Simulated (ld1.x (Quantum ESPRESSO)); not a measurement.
# Lutetium: generating and testing a PAW potential, part 2 of 2

Aim: build the potential from the settings below, then test how well it stands in for the atom: other configurations, scattering, ghost states and the plane-wave cutoff that it needs.

ld1.x (Quantum ESPRESSO) 7.5; PBEsol, scalar-relativistic. Earlier steps stand in the parts before.

### 3 Testing the new file in other configurations

Contents of Lu.test.in:

```
 &input
   title='Lu', zed=71., rel=1, dft='PBESOL', iswitch=2,
   config='[Xe] 4f14 5d1 6s2 6p0'
 /
 &test
   file_pseudo='Lu.UPF', nconf=8,
   configts(1)='4f14 5d1 6s2 6p0',
   configts(2)='4f14 5d1 6s1 6p0',
   configts(3)='4f14 5d1 6s0 6p0',
   configts(4)='4f14 5d0 6s0 6p0',
   configts(5)='4f14 5d2 6s1 6p0',
   configts(6)='4f14 5d0 6s2 6p0',
   configts(7)='4f13 5d2 6s2 6p0',
   configts(8)='4f14 5d1 6s0 6p1'
 /
```

On the command line:

```console
$ ld1.x < Lu.test.in > Lu.test.out
```

Lu.test.out, the pseudopotential blocks, each with the warnings that came before it:

```text
     ---------------------- Testing the pseudopotential ----------------------

     Lu
     scalar relativistic calculation

     atomic number is 71.00   valence charge is 17.00
     dft =SLA  PW   PSX  PSC   lsd =0 sic =0 latt =0  beta=0.20 tr2=1.0E-14
     mesh =1271 r(mesh) = 100.71756 xmin = -7.00 dx = 0.01250

     n l     nl             e AE (Ry)        e PS (Ry)    De AE-PS (Ry)
     4 3     4F   1(14.00)       -0.70939       -0.70899       -0.00040
     3 2     5D   1( 1.00)       -0.12991       -0.12990       -0.00001
     1 0     6S   1( 2.00)       -0.34365       -0.34366        0.00001
     2 1     6P   1( 0.00)       -0.09697       -0.09697        0.00000

     eps = 5.7E-15  iter = 25

     Etot =  -29117.769752 Ry,  -14558.884876 Ha, -396167.439666 eV
     Etotps =  -823.579410 Ry,    -411.789705 Ha,  -11205.368708 eV

     Ekin =     817.726441 Ry,     408.863220 Ha,   11125.735011 eV
     Encl =   -1337.517190 Ry,    -668.758595 Ha,  -18197.848441 eV
     Ehrt =     287.561984 Ry,     143.780992 Ha,    3912.480109 eV
     Ecxc =    -591.350644 Ry,    -295.675322 Ha,   -8045.735388 eV
     (Ecc =    -233.558840 Ry,    -116.779420 Ha,   -3177.729906 eV)

     ---------------------- End of pseudopotential test ----------------------

     Warning: n=3, l=2 expected 0 nodes, found 1
     ---------------------- Testing the pseudopotential ----------------------

     Lu
     scalar relativistic calculation

     atomic number is 71.00   valence charge is 17.00
     dft =SLA  PW   PSX  PSC   lsd =0 sic =0 latt =0  beta=0.20 tr2=1.0E-14
     mesh =1271 r(mesh) = 100.71756 xmin = -7.00 dx = 0.01250

     n l     nl             e AE (Ry)        e PS (Ry)    De AE-PS (Ry)
     4 3     4F   1(14.00)       -1.20411       -1.21031        0.00621  !
     3 2     5D   1( 1.00)       -0.58079       -0.58391        0.00311
     1 0     6S   1( 1.00)       -0.75168       -0.75119       -0.00048
     2 1     6P   1( 0.00)       -0.44006       -0.44195        0.00189

     eps = 4.8E-15  iter = 41

     Etot =  -29117.226674 Ry,  -14558.613337 Ha, -396160.050714 eV
     Etotps =  -823.035752 Ry,    -411.517876 Ha,  -11197.971867 eV
     dEtot_ae =       0.543078 Ry
     dEtot_ps =       0.543658 Ry,   Delta E=      -0.000580 Ry

     Ekin =     816.186943 Ry,     408.093472 Ha,   11104.789082 eV
     Encl =   -1327.586104 Ry,    -663.793052 Ha,  -18062.729122 eV
     Ehrt =     279.381100 Ry,     139.690550 Ha,    3801.173507 eV
     Ecxc =    -591.017691 Ry,    -295.508845 Ha,   -8041.205333 eV
     (Ecc =    -233.558840 Ry,    -116.779420 Ha,   -3177.729906 eV)

     ---------------------- End of pseudopotential test ----------------------

     BEWARE! Errors in PS-KS equations
     Warning: n=1, l=0 expected 0 nodes, found 1
     Warning: n=2, l=1 expected 0 nodes, found 1
     Warning: n=4, l=3 expected 0 nodes, found 1
     ---------------------- Testing the pseudopotential ----------------------

     Lu
     scalar relativistic calculation

     atomic number is 71.00   valence charge is 17.00
     dft =SLA  PW   PSX  PSC   lsd =0 sic =0 latt =0  beta=0.20 tr2=1.0E-14
     mesh =1271 r(mesh) = 100.71756 xmin = -7.00 dx = 0.01250

     n l     nl             e AE (Ry)        e PS (Ry)    De AE-PS (Ry)
     4 3     4F   1(14.00)       -1.78859       -2.74313        0.95454  !
     3 2     5D   1( 1.00)       -1.10342       -1.09640       -0.00702  !
     1 0     6S   1( 0.00)       -1.19811       -1.55755        0.35943  !
     2 1     6P   1( 0.00)       -0.82259       -0.82259        0.00000

     eps = 4.8E-16  iter = 63

     Etot =  -29116.254984 Ry,  -14558.127492 Ha, -396146.830207 eV
     Etotps =  -821.676302 Ry,    -410.838151 Ha,  -11179.475618 eV
     dEtot_ae =       1.514767 Ry
     dEtot_ps =       1.903107 Ry,   Delta E=      -0.388340 Ry

     Ekin =     810.489392 Ry,     405.244696 Ha,   11027.269941 eV
     Encl =   -1298.906810 Ry,    -649.453405 Ha,  -17672.527452 eV
     Ehrt =     256.645443 Ry,     128.322722 Ha,    3491.839141 eV
     Ecxc =    -589.904327 Ry,    -294.952164 Ha,   -8026.057248 eV
     (Ecc =    -233.558840 Ry,    -116.779420 Ha,   -3177.729906 eV)

     ---------------------- End of pseudopotential test ----------------------

     ---------------------- Testing the pseudopotential ----------------------

     Lu
     scalar relativistic calculation

     atomic number is 71.00   valence charge is 17.00
     dft =SLA  PW   PSX  PSC   lsd =0 sic =0 latt =0  beta=0.20 tr2=1.0E-14
     mesh =1271 r(mesh) = 100.71756 xmin = -7.00 dx = 0.01250

     n l     nl             e AE (Ry)        e PS (Ry)    De AE-PS (Ry)
     4 3     4F   1(14.00)       -2.66486       -2.74313        0.07827  !
     3 2     5D   1( 0.00)       -1.84020       -2.05719        0.21699  !
     1 0     6S   1( 0.00)       -1.78754       -1.80119        0.01365  !
     2 1     6P   1( 0.00)       -1.32074       -1.36134        0.04060  !

     eps = 1.0E-16  iter = 10

     Etot =  -29114.792117 Ry,  -14557.396059 Ha, -396126.926885 eV
     Etotps =  -820.579903 Ry,    -410.289951 Ha,  -11164.558337 eV
     dEtot_ae =       2.977634 Ry
     dEtot_ps =       2.999507 Ry,   Delta E=      -0.021872 Ry

     Ekin =     811.585792 Ry,     405.792896 Ha,   11042.187224 eV
     Encl =   -1298.906810 Ry,    -649.453405 Ha,  -17672.527454 eV
     Ehrt =     256.645443 Ry,     128.322722 Ha,    3491.839141 eV
     Ecxc =    -589.904327 Ry,    -294.952164 Ha,   -8026.057248 eV
     (Ecc =    -233.558840 Ry,    -116.779420 Ha,   -3177.729906 eV)

     ---------------------- End of pseudopotential test ----------------------

     ---------------------- Testing the pseudopotential ----------------------

     Lu
     scalar relativistic calculation

     atomic number is 71.00   valence charge is 17.00
     dft =SLA  PW   PSX  PSC   lsd =0 sic =0 latt =0  beta=0.20 tr2=1.0E-14
     mesh =1271 r(mesh) = 100.71756 xmin = -7.00 dx = 0.01250

     n l     nl             e AE (Ry)        e PS (Ry)    De AE-PS (Ry)
     4 3     4F   1(14.00)       -0.63883       -0.63442       -0.00441
     3 2     5D   1( 2.00)       -0.09903       -0.09977        0.00074
     1 0     6S   1( 1.00)       -0.32650       -0.32512       -0.00138
     2 1     6P   1( 0.00)       -0.09463       -0.09290       -0.00173

     eps = 1.7E-15  iter = 33

     Etot =  -29117.548613 Ry,  -14558.774306 Ha, -396164.430917 eV
     Etotps =  -823.358436 Ry,    -411.679218 Ha,  -11202.362205 eV
     dEtot_ae =       0.221139 Ry
     dEtot_ps =       0.220974 Ry,   Delta E=       0.000165 Ry

     Ekin =     815.604472 Ry,     407.802236 Ha,   11096.864158 eV
     Encl =   -1336.221786 Ry,    -668.110893 Ha,  -18180.223564 eV
     Ehrt =     288.665905 Ry,     144.332953 Ha,    3927.499725 eV
     Ecxc =    -591.407027 Ry,    -295.703514 Ha,   -8046.502524 eV
     (Ecc =    -233.558840 Ry,    -116.779420 Ha,   -3177.729906 eV)

     ---------------------- End of pseudopotential test ----------------------

     ---------------------- Testing the pseudopotential ----------------------

     Lu
     scalar relativistic calculation

     atomic number is 71.00   valence charge is 17.00
     dft =SLA  PW   PSX  PSC   lsd =0 sic =0 latt =0  beta=0.20 tr2=1.0E-14
     mesh =1271 r(mesh) = 100.71756 xmin = -7.00 dx = 0.01250

     n l     nl             e AE (Ry)        e PS (Ry)    De AE-PS (Ry)
     4 3     4F   1(14.00)       -1.36254       -1.34797       -0.01456  !
     3 2     5D   1( 0.00)       -0.67874       -0.66460       -0.01413  !
     1 0     6S   1( 2.00)       -0.81487       -0.82299        0.00812  !
     2 1     6P   1( 0.00)       -0.48164       -0.48164        0.00000

     eps = 5.6E-15  iter = 34

     Etot =  -29117.380763 Ry,  -14558.690382 Ha, -396162.147209 eV
     Etotps =  -823.199200 Ry,    -411.599600 Ha,  -11200.195693 eV
     dEtot_ae =       0.388988 Ry
     dEtot_ps =       0.380210 Ry,   Delta E=       0.008779 Ry

     Ekin =     821.588449 Ry,     410.794225 Ha,   11178.280311 eV
     Encl =   -1331.162785 Ry,    -665.581393 Ha,  -18111.392354 eV
     Ehrt =     277.319599 Ry,     138.659800 Ha,    3773.125363 eV
     Ecxc =    -590.944463 Ry,    -295.472231 Ha,   -8040.209012 eV
     (Ecc =    -233.558840 Ry,    -116.779420 Ha,   -3177.729906 eV)

     ---------------------- End of pseudopotential test ----------------------

     ---------------------- Testing the pseudopotential ----------------------

     Lu
     scalar relativistic calculation

     atomic number is 71.00   valence charge is 17.00
     dft =SLA  PW   PSX  PSC   lsd =0 sic =0 latt =0  beta=0.20 tr2=1.0E-14
     mesh =1271 r(mesh) = 100.71756 xmin = -7.00 dx = 0.01250

     n l     nl             e AE (Ry)        e PS (Ry)    De AE-PS (Ry)
     4 3     4F   1(13.00)       -1.23542       -1.33093        0.09550  !
     3 2     5D   1( 2.00)       -0.20786       -0.21085        0.00298
     1 0     6S   1( 2.00)       -0.36985       -0.37411        0.00426
     2 1     6P   1( 0.00)       -0.10034       -0.10034        0.00000

     eps = 3.7E-16  iter = 42

     Etot =  -29116.966523 Ry,  -14558.483261 Ha, -396156.511179 eV
     Etotps =  -822.739953 Ry,    -411.369977 Ha,  -11193.947323 eV
     dEtot_ae =       0.803229 Ry
     dEtot_ps =       0.839456 Ry,   Delta E=      -0.036227 Ry

     Ekin =     809.264622 Ry,     404.632311 Ha,   11010.606099 eV
     Encl =   -1320.689328 Ry,    -660.344664 Ha,  -17968.893708 eV
     Ehrt =     278.868237 Ry,     139.434119 Ha,    3794.195656 eV
     Ecxc =    -590.183484 Ry,    -295.091742 Ha,   -8029.855370 eV
     (Ecc =    -233.558840 Ry,    -116.779420 Ha,   -3177.729906 eV)

     ---------------------- End of pseudopotential test ----------------------

     BEWARE! Errors in PS-KS equations
     ---------------------- Testing the pseudopotential ----------------------

     Lu
     scalar relativistic calculation

     atomic number is 71.00   valence charge is 17.00
     dft =SLA  PW   PSX  PSC   lsd =0 sic =0 latt =0  beta=0.20 tr2=1.0E-14
     mesh =1271 r(mesh) = 100.71756 xmin = -7.00 dx = 0.01250

     n l     nl             e AE (Ry)        e PS (Ry)    De AE-PS (Ry)
     4 3     4F   1(14.00)       -1.31178       -0.02843       -1.28334  !
     3 2     5D   1( 1.00)       -0.66151       -0.02186       -0.63965  !
     1 0     6S   1( 0.00)       -0.81063       -0.81063        0.00000
     2 1     6P   1( 1.00)       -0.49526       -0.20504       -0.29023  !

     eps = 2.3E-15  iter = 58

     Etot =  -29116.913197 Ry,  -14558.456599 Ha, -396155.785653 eV
     Etotps =  -529.603941 Ry,    -264.801970 Ha,   -7205.628697 eV
     dEtot_ae =       0.856554 Ry
     dEtot_ps =     293.975469 Ry,   Delta E=    -293.118914 Ry

     Ekin =      -0.624944 Ry,      -0.312472 Ha,      -8.502799 eV
     Encl =       0.000000 Ry,       0.000000 Ha,       0.000000 eV
     Ehrt =       0.000000 Ry,       0.000000 Ha,       0.000000 eV
     Ecxc =    -528.978997 Ry,    -264.489498 Ha,   -7197.125898 eV
     (Ecc =    -233.558840 Ry,    -116.779420 Ha,   -3177.729906 eV)

     ---------------------- End of pseudopotential test ----------------------
```

2 tests gave no usable energy difference (4f14 5d1 6s0 6p0; 4f14 5d1 6s0 6p1).

Energies count from the reference configuration 4f14 5d1 6s2 6p0; the error is all-electron less pseudo. A star marks tests that logged a warning.

| valence configuration | charge | ΔE all-electron (eV) | error AE − PS (meV) |
| --- | --- | --- | --- |
| 4f14 5d1 6s1 6p0 * | +1 | 7.389 | -7.9 |
| 4f14 5d0 6s0 6p0 | +3 | 40.513 | -298 |
| 4f14 5d2 6s1 6p0 | 0 | 3.009 | +2.2 |
| 4f14 5d0 6s2 6p0 | +1 | 5.292 | +119 |
| 4f13 5d2 6s2 6p0 | 0 | 10.928 | -493 |

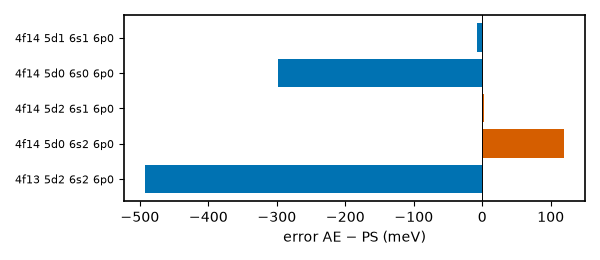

Error of the potential in each test configuration.

### 4 Scattering by logarithmic derivatives

Taken from the files of the generation run. The phase is arctan(r·u′/u) with u = r·R, unwrapped, with energies in Ry. A pole is an energy at which the radial function vanishes at the test radius. The pseudo phase is shifted by a multiple of π to meet the all-electron one at the reference energy. Levels narrower than the energy grid can be missing from the poles. Left out: s, p, where the overlap operator is not positive , so their phases aren't trusted. The last column is the largest difference on the grid between −1 and +1 Ry.

| channel | radius (bohr) | reference (Ry) | poles AE | poles PS | window around the reference with phases within 0.05 rad (Ry) | largest difference near zero (rad) |
| --- | --- | --- | --- | --- | --- | --- |
| d | 4.62 | -0.13 | -0.02, 1.65, 4.61 | -0.02, 1.66, 4.62 | below 2.9 | 0.001 |
| f | 4.62 | -0.71 | -0.71, 1.40, 3.58 | -0.71, 1.40, 3.58 | below 5.0 | 0.000 |

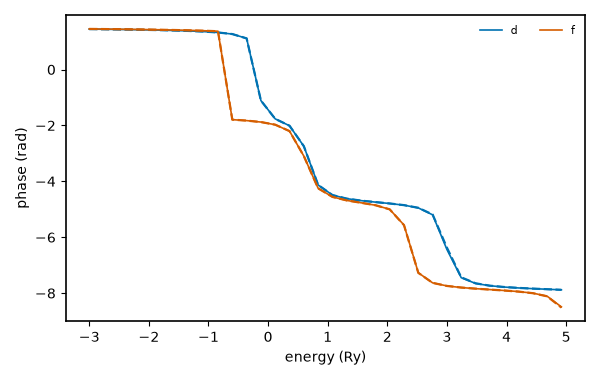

All-electron (solid) and pseudo (dashed) phases against energy.

### 5 Cutoff and ghost test in a Bessel basis

A separate test, outside the generator: the pseudo-atom's Hamiltonian at the reference potential is diagonalised in spherical Bessel functions j_l(qr) that vanish at 20 bohr, with q² up to the cutoff.

No cutoffs are read. The overlap operator is not positive in s, p (lowest eigenvalue -3.324), so the test is not defined there. The ghost test is not conclusive.

### 6 Outcome

The summary covers parts 1 to 2.

```
                                                quantity                                              value
                                                 cutoffs                                     not determined
                                            bound ghosts                                     not determined
                            largest test error (AE − PS)  -493 meV, for 4f13 5d2 6s2 6p0 (2 tests unsolved)
largest phase difference near zero energy, channels read                                          0.001 rad
         lowest eigenvalue of the overlap (Bessel basis)                                         -3.324 (s)
               density cutoff estimated by the generator                                            1613 Ry
```

In words: The overlap operator is not positive definite in s, p, so a plane-wave run would break down once the basis is large enough. The worst unpolarised test, 4f13 5d2 6s2 6p0, is off by 493 meV on 10.9 eV; by total energies transferability rates as poor. Of the tests 2 gave no usable energy difference, which is a warning in itself. No cutoffs are read. Ghosts could not be judged. Near zero energy the phases of the channels with partial waves that could be evaluated agree within 0.001 rad. All of this concerns the isolated atom, not yet a solid.

Cost: the calculation behind this took 4.1 s of wall time on one thread of Arm Neoverse V2. The machine was shared with other jobs, which can slow a run.
